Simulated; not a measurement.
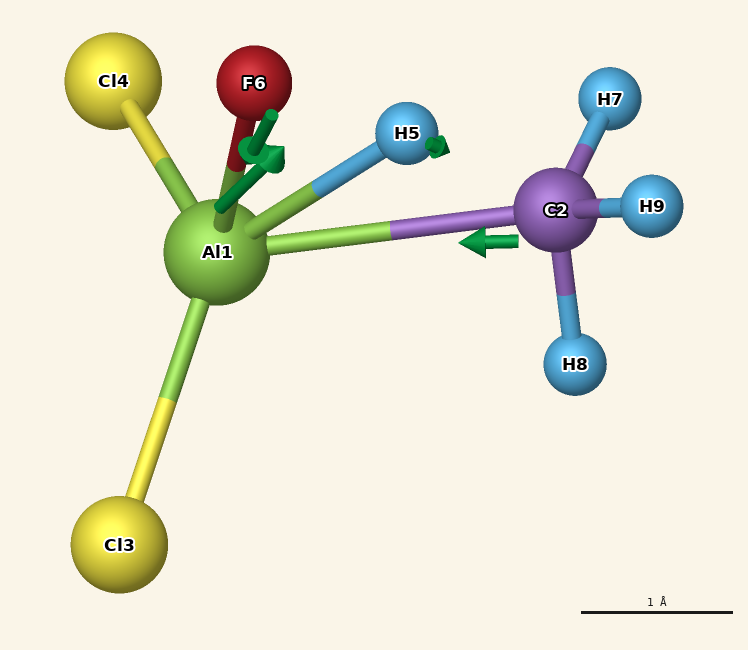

Arrows show the forces on the atoms, 0.3 Å of arrow for 1 eV/Å; forces under a tenth of the largest aren't drawn. Level of theory: PBE0-D4/def2-SVP.

**On which atom is the force largest, and how large is it?**

On Al1: 2.87 eV/Å.

**Which bond do the forces act along most?**

Al1–F6, now 2.111 Å: the forces pull its atoms together, so a first step downhill shortens it.

List the force components in the frame of the picture (x right, y up, z towards the viewer), in eV/Å.

| atom | Fx | Fy | Fz |
| --- | --- | --- | --- |
| Al1 | 1.43 | 1.36 | 2.09 |
| C2 | −1.34 | −0.04 | −0.04 |
| Cl3 | 0.00 | −0.01 | 0.00 |
| Cl4 | 0.00 | 0.00 | −0.01 |
| H5 | 0.47 | −0.21 | −0.32 |
| F6 | −0.57 | −1.10 | −1.74 |
| H7 | 0.00 | −0.01 | 0.00 |
| H8 | 0.00 | 0.00 | 0.00 |
| H9 | 0.01 | 0.00 | 0.01 |

Time and hardware: the PBE0-D4/def2-SVP run behind this (9 atoms in its input) took 52 s (wall time) on 4 threads of Arm Neoverse V1. The host was shared with other jobs. The program was a development build.
